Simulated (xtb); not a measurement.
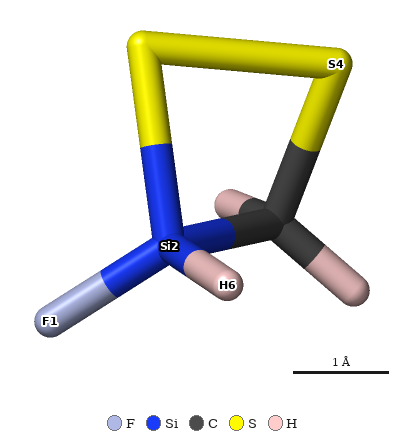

The input geometry (stick view, seen at a tilt; atoms are numbered from 1 in the order of the input). Bond lengths as drawn: C–H 1.07 to 1.09 Å, C–S 1.96 Å, C–Si 1.87 Å, F–Si 1.54 Å, H–Si 1.50 Å, S–S 2.10 Å and S–Si 2.13 Å.

## Run report: CH3FS2Si, geometry relaxation (part 1 of 4)

- system: CH3FS2Si
- method: GFN2-xTB (xtb 6.7.1)

The geometry: force field.

What the program printed:
```
* xtb version 6.7.1
   ID    Z sym.   atoms
    1    9 F      1
    2   14 Si     2
    3    6 C      3
    4   16 S      4, 5
    5    1 H      6-8

           -------------------------------------------------
          |                Calculation Setup                |
           -------------------------------------------------

          program call               : xtb struc.xyz --json --ohess
          coordinate file            : struc.xyz
          omp threads                :                     1

           -------------------------------------------------
          |                 G F N 2 - x T B                 |
           -------------------------------------------------

      * Hamiltonian:
        H0-scaling (s, p, d)           1.850000    2.230000    2.230000
        zeta-weighting                 0.500000
      * Dispersion:
        s8                             2.700000
        a1                             0.520000
        a2                             5.000000
        s9                             5.000000
      * Repulsion:
        kExp                           1.500000    1.000000
        rExp                           1.000000
      * Coulomb:
        alpha                          2.000000
        third order                    shell-resolved
        anisotropic                    true
        a3                             3.000000
        a5                             4.000000
        cn-shift                       1.200000
        cn-exp                         4.000000
        max-rad                        5.000000

          ...................................................
          :                      SETUP                      :
          :.................................................:
          :  # basis functions                  41          :
          :  # atomic orbitals                  38          :
          :  # shells                           16          :
          :  # electrons                        30          :
          :  max. iterations                   250          :
          :  Hamiltonian                  GFN2-xTB          :
          :  restarted?                      false          :
          :  GBSA solvation                  false          :
          :  PC potential                    false          :
          :  electronic temp.          300.0000000     K    :
          :  accuracy                    1.0000000          :
          :  -> integral cutoff          0.2500000E+02      :
          :  -> integral neglect         0.1000000E-07      :
          :  -> SCF convergence          0.1000000E-05 Eh   :
          :  -> wf. convergence          0.1000000E-03 e    :
          :  Broyden damping             0.4000000          :
          :  net charge                          0          :
          :  unpaired electrons                  0          :
          ...................................................

 iter      E             dE          RMSdq      gap      omega  full diag
   1    -16.6416623 -0.166417E+02  0.102E+01    2.73       0.0  T
   2    -16.7479221 -0.106260E+00  0.476E+00    2.52       1.0  T
   3    -16.7473646  0.557518E-03  0.386E+00    2.31       1.0  T
   4    -16.7726019 -0.252372E-01  0.184E+00    2.24       1.0  T
   5    -16.7686051  0.399680E-02  0.125E+00    2.25       1.0  T
   6    -16.7729261 -0.432100E-02  0.423E-01    2.26       1.0  T
   7    -16.7733722 -0.446173E-03  0.179E-01    2.26       1.0  T
   8    -16.7733739 -0.162488E-05  0.657E-02    2.26       1.0  T
   9    -16.7733767 -0.279098E-05  0.214E-02    2.26       1.6  T
  10    -16.7733769 -0.213233E-06  0.733E-03    2.26       4.8  T
  11    -16.7733769 -0.651868E-08  0.243E-03    2.26      14.6  T
  12    -16.7733769 -0.768278E-08  0.614E-04    2.26      57.6  T
  13    -16.7733769 -0.117240E-09  0.238E-04    2.26     148.3  T

   *** convergence criteria satisfied after 13 iterations ***

         #    Occupation            Energy/Eh            Energy/eV
      -------------------------------------------------------------
         1        2.0000           -0.9066488             -24.6712
       ...           ...                  ...                  ...
         9        2.0000           -0.5173019             -14.0765
        10        2.0000           -0.4910645             -13.3625
        11        2.0000           -0.4790761             -13.0363
        12        2.0000           -0.4564917             -12.4218
        13        2.0000           -0.4310259             -11.7288
        14        2.0000           -0.4062071             -11.0535
        15        2.0000           -0.3649629              -9.9311 (HOMO)
        16                         -0.2817835              -7.6677 (LUMO)
        17                         -0.2421294              -6.5887
        18                         -0.2171769              -5.9097
        19                         -0.1813573              -4.9350
        20                         -0.1639697              -4.4618
       ...                                ...                  ...
        38                          1.0541815              28.6857
      -------------------------------------------------------------
                  HL-Gap            0.0831794 Eh            2.2634 eV
             Fermi-level           -0.3233732 Eh           -8.7994 eV

 SCC (total)                   0 d,  0 h,  0 min,  0.011 sec
 SCC setup                      ...        0 min,  0.000 sec (  0.845%)
 Dispersion                     ...        0 min,  0.000 sec (  0.424%)
 classical contributions        ...        0 min,  0.000 sec (  0.147%)
 integral evaluation            ...        0 min,  0.002 sec ( 15.175%)
 iterations                     ...        0 min,  0.006 sec ( 53.680%)
 molecular gradient             ...        0 min,  0.003 sec ( 28.742%)
 printout                       ...        0 min,  0.000 sec (  0.891%)

         :::::::::::::::::::::::::::::::::::::::::::::::::::::
         ::                     SUMMARY                     ::
         :::::::::::::::::::::::::::::::::::::::::::::::::::::
         :: total energy             -16.678738526767 Eh    ::
         :: gradient norm              0.092649570405 Eh/a0 ::
         :: HOMO-LUMO gap              2.263427732421 eV    ::
         ::.................................................::
         :: SCC energy               -16.773374006281 Eh    ::
         :: -> isotropic ES            0.033608065992 Eh    ::
         :: -> anisotropic ES         -0.001535289419 Eh    ::
         :: -> anisotropic XC          0.004466957586 Eh    ::
         :: -> dispersion             -0.006710928043 Eh    ::
         :: repulsion energy           0.094635479514 Eh    ::
         :: add. restraining           0.000000000000 Eh    ::
         :: total charge               0.000000000000 e     ::
         :::::::::::::::::::::::::::::::::::::::::::::::::::::

      -----------------------------------------------------------
     |                   =====================                   |
     |                        A N C O P T                        |
     |                   =====================                   |
     |               Approximate Normal Coordinate               |
     |                Rational Function Optimizer                |
      -----------------------------------------------------------
      -----------------------------------------------------------
     |                   =====================                   |
     |                        A N C O P T                        |
     |                   =====================                   |
     |               Approximate Normal Coordinate               |
     |                Rational Function Optimizer                |
      -----------------------------------------------------------

          ...................................................
          :                      SETUP                      :
          :.................................................:
          :   optimization level            normal          :
          :   max. optcycles                   200          :
          :   ANC micro-cycles                  20          :
          :   degrees of freedom                18          :
          :.................................................:
          :   RF solver                   davidson          :
          :   write xtbopt.log                true          :
          :   linear?                        false          :
          :   energy convergence         0.5000000E-05 Eh   :
          :   grad. convergence          0.1000000E-02 Eh/α :
          :   maxmium RF displ.          1.0000000          :
          :   Hlow (freq-cutoff)         0.1000000E-01      :
          :   Hmax (freq-cutoff)         5.0000000          :
          :   S6 in model hess.         20.0000000          :
          ...................................................

generating ANC from exact Hessian ...
Using Lindh-Hessian (1995)
 Shifting diagonal of input Hessian by    3.2590552802699915E-003
 Lowest  eigenvalues of input Hessian
    0.000000    0.000000    0.000000    0.000000    0.000000    0.000000
    0.010000    0.012164    0.020703    0.028214    0.036689    0.039120
    0.060392    0.070202    0.095478    0.133632    0.200071    0.269263
 Highest eigenvalues
    0.310740    0.458109    0.628818    1.030218    1.120650    1.989634

........................................................................
.............................. CYCLE    1 ..............................
........................................................................

 iter      E             dE          RMSdq      gap      omega  full diag
   1    -16.7733769 -0.167734E+02  0.625E-05    2.26       0.0  T
   2    -16.7733769 -0.742517E-12  0.393E-05    2.26     899.0  T
   3    -16.7733769  0.145661E-12  0.247E-05    2.26    1434.1  T
     SCC iter.                  ...        0 min,  0.002 sec
     gradient                   ...        0 min,  0.003 sec
 * total energy  :   -16.6787385 Eh     change       -0.1493916E-10 Eh
   gradient norm :     0.0926483 Eh/α   predicted     0.0000000E+00 (-100.00%)
   displ. norm   :     0.5952925 α      lambda       -0.2594683E-01
   maximum displ.:     0.3861742 α      in ANC's #1, #8, #3, ...

........................................................................
.............................. CYCLE    2 ..............................
........................................................................

 iter      E             dE          RMSdq      gap      omega  full diag
   1    -16.7781658 -0.167782E+02  0.211E+00    2.25       0.0  T
   2    -16.7786277 -0.461929E-03  0.108E+00    2.25       1.0  T
   3    -16.7786437 -0.159844E-04  0.388E-01    2.24       1.0  T
   4    -16.7785429  0.100831E-03  0.275E-01    2.24       1.0  T
   5    -16.7787400 -0.197137E-03  0.519E-02    2.24       1.0  T
   6    -16.7787420 -0.197865E-05  0.284E-02    2.24       1.2  T
   7    -16.7787425 -0.515176E-06  0.101E-02    2.24       3.5  T
   8    -16.7787426 -0.468457E-07  0.387E-03    2.24       9.1  T
   9    -16.7787426 -0.390405E-08  0.184E-03    2.24      19.3  T
  10    -16.7787426 -0.179556E-08  0.345E-04    2.24     102.4  T
  11    -16.7787426 -0.193836E-10  0.799E-05    2.24     442.4  T
     SCC iter.                  ...        0 min,  0.004 sec
     gradient                   ...        0 min,  0.003 sec
 * total energy  :   -16.6908985 Eh     change       -0.1215995E-01 Eh
   gradient norm :     0.0462666 Eh/α   predicted    -0.1757083E-01 (  44.50%)
   displ. norm   :     0.3258348 α      lambda       -0.5907428E-02
   maximum displ.:     0.1989462 α      in ANC's #1, #6, #3, ...

........................................................................
.............................. CYCLE    3 ..............................
........................................................................

 iter      E             dE          RMSdq      gap      omega  full diag
   1    -16.7827835 -0.167828E+02  0.106E+00    2.17       0.0  T
   2    -16.7829397 -0.156229E-03  0.597E-01    2.16       1.0  T
   3    -16.7829075  0.322693E-04  0.308E-01    2.16       1.0  T
   4    -16.7829186 -0.111048E-04  0.193E-01    2.16       1.0  T
   5    -16.7829881 -0.695733E-04  0.501E-02    2.16       1.0  T
   6    -16.7829908 -0.265614E-05  0.205E-02    2.16       1.7  T
   7    -16.7829909 -0.826989E-07  0.111E-02    2.16       3.2  T
   8    -16.7829909 -0.583515E-07  0.420E-03    2.16       8.4  T
   9    -16.7829909 -0.493146E-08  0.194E-03    2.16      18.2  T
  10    -16.7829910 -0.298398E-08  0.437E-04    2.16      80.9  T
  11    -16.7829910 -0.527152E-10  0.156E-04    2.16     225.9  T
     SCC iter.                  ...        0 min,  0.004 sec
     gradient                   ...        0 min,  0.003 sec
 * total energy  :   -16.6945312 Eh     change       -0.3632760E-02 Eh
   gradient norm :     0.0234628 Eh/α   predicted    -0.3267299E-02 ( -10.06%)
   displ. norm   :     0.2848478 α      lambda       -0.2757242E-02
   maximum displ.:     0.2322449 α      in ANC's #1, #8, #9, ...

........................................................................
.............................. CYCLE    4 ..............................
........................................................................

 iter      E             dE          RMSdq      gap      omega  full diag
   1    -16.7829656 -0.167830E+02  0.805E-01    2.22       0.0  T
   2    -16.7830580 -0.924237E-04  0.447E-01    2.22       1.0  T
   3    -16.7830492  0.881390E-05  0.181E-01    2.22       1.0  T
   4    -16.7830375  0.117340E-04  0.123E-01    2.22       1.0  T
   5    -16.7830789 -0.413939E-04  0.301E-02    2.22       1.2  T
   6    -16.7830796 -0.698166E-06  0.952E-03    2.22       3.7  T
   7    -16.7830796  0.254547E-08  0.491E-03    2.22       7.2  T
   8    -16.7830796 -0.153214E-07  0.204E-03    2.22      17.3  T
   9    -16.7830796 -0.702133E-09  0.110E-03    2.22      32.1  T
  10    -16.7830796 -0.789278E-09  0.331E-04    2.22     106.9  T
  11    -16.7830796 -0.284714E-10  0.748E-05    2.22     472.9  T
     SCC iter.                  ...        0 min,  0.004 sec
     gradient                   ...        0 min,  0.003 sec
 * total energy  :   -16.6960674 Eh     change       -0.1536189E-02 Eh
   gradient norm :     0.0131276 Eh/α   predicted    -0.1490477E-02 (  -2.98%)
   displ. norm   :     0.3019625 α      lambda       -0.1198984E-02
   maximum displ.:     0.2685808 α      in ANC's #1, #3, #2, ...

........................................................................
.............................. CYCLE    5 ..............................
........................................................................

 iter      E             dE          RMSdq      gap      omega  full diag
   1    -16.7799476 -0.167799E+02  0.973E-01    2.12       0.0  T
   2    -16.7800967 -0.149141E-03  0.457E-01    2.12       1.0  T
   3    -16.7800969 -0.151753E-06  0.190E-01    2.11       1.0  T
   4    -16.7801068 -0.988409E-05  0.125E-01    2.11       1.0  T
   5    -16.7801295 -0.227248E-04  0.332E-02    2.11       1.1  T
   6    -16.7801312 -0.174129E-05  0.144E-02    2.11       2.5  T
   7    -16.7801313 -0.655829E-07  0.536E-03    2.11       6.6  T
   8    -16.7801313 -0.163626E-07  0.223E-03    2.11      15.8  T
   9    -16.7801313 -0.371729E-08  0.772E-04    2.11      45.8  T
  10    -16.7801313 -0.685223E-09  0.231E-04    2.11     152.8  T
     SCC iter.                  ...        0 min,  0.004 sec
     gradient                   ...        0 min,  0.003 sec
 * total energy  :   -16.6967203 Eh     change       -0.6528457E-03 Eh
   gradient norm :     0.0166801 Eh/α   predicted    -0.6541556E-03 (   0.20%)
   displ. norm   :     0.1597864 α      lambda       -0.9057035E-03
   maximum displ.:     0.1031705 α      in ANC's #1, #4, #7, ...

........................................................................
.............................. CYCLE    6 ..............................
........................................................................

 iter      E             dE          RMSdq      gap      omega  full diag
   1    -16.7813113 -0.167813E+02  0.440E-01    2.18       0.0  T
   2    -16.7813375 -0.261967E-04  0.201E-01    2.18       1.0  T
   3    -16.7813410 -0.350001E-05  0.593E-02    2.18       1.0  T
   4    -16.7813405  0.539561E-06  0.312E-02    2.17       1.1  T
   5    -16.7813420 -0.151269E-05  0.838E-03    2.17       4.2  T
   6    -16.7813421 -0.135458E-06  0.571E-03    2.17       6.2  T
   7    -16.7813422 -0.542885E-07  0.145E-03    2.17      24.4  T
   8    -16.7813422 -0.833047E-09  0.608E-04    2.17      58.1  T
   9    -16.7813422 -0.110191E-09  0.307E-04    2.17     115.2  T
     SCC iter.                  ...        0 min,  0.004 sec
     gradient                   ...        0 min,  0.003 sec
 * total energy  :   -16.6971722 Eh     change       -0.4519590E-03 Eh
   gradient norm :     0.0123559 Eh/α   predicted    -0.4644127E-03 (   2.76%)
   displ. norm   :     0.1762304 α      lambda       -0.5030050E-03
   maximum displ.:     0.1650071 α      in ANC's #1, #12, #13, ...

........................................................................
.............................. CYCLE    7 ..............................
........................................................................
```

Time and hardware: the xtb run behind this (8 atoms in its input) took 0.56 s (wall time) on one thread of Intel Xeon Platinum 8259CL (Skylake/Cascade Lake). Command: `xtb struc.xyz --json --ohess | tee xtb.out`. The host was shared, so the time is rough.
